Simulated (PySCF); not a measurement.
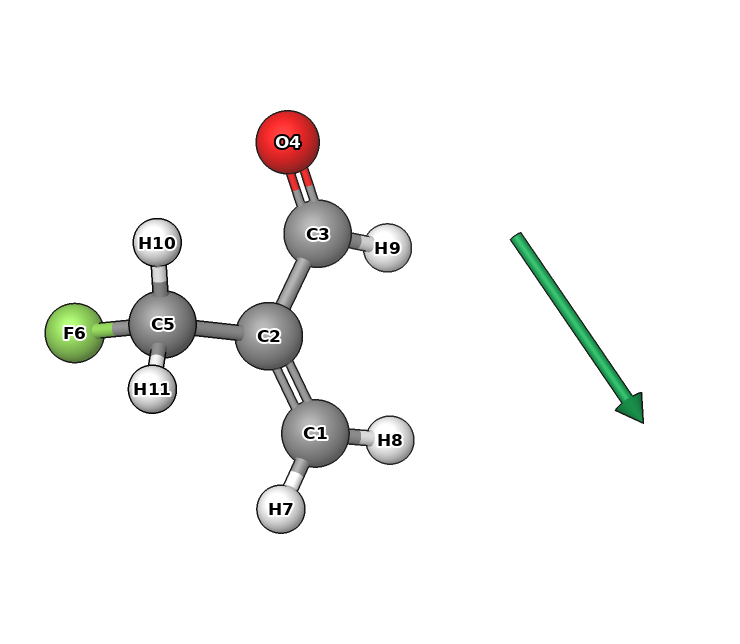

The arrow beside the molecule shows the direction of the dipole moment, from the negative to the positive end (its length means nothing). Geometry: a distorted geometry made from a computed GFN2-xTB structure, not a minimum. Level of theory: PBE0/pcSseg-1, gas phase (PySCF 2.14.0).

> Estimate the dipole moment.

3.67 D; it points from the side of O4 to the side of H7, H8 (the outermost atoms at the two ends).

Timing: the PBE0/pcSseg-1 NMR shielding run behind this (11 atoms in its input) needed 4.9 s on one thread (processor not recorded).
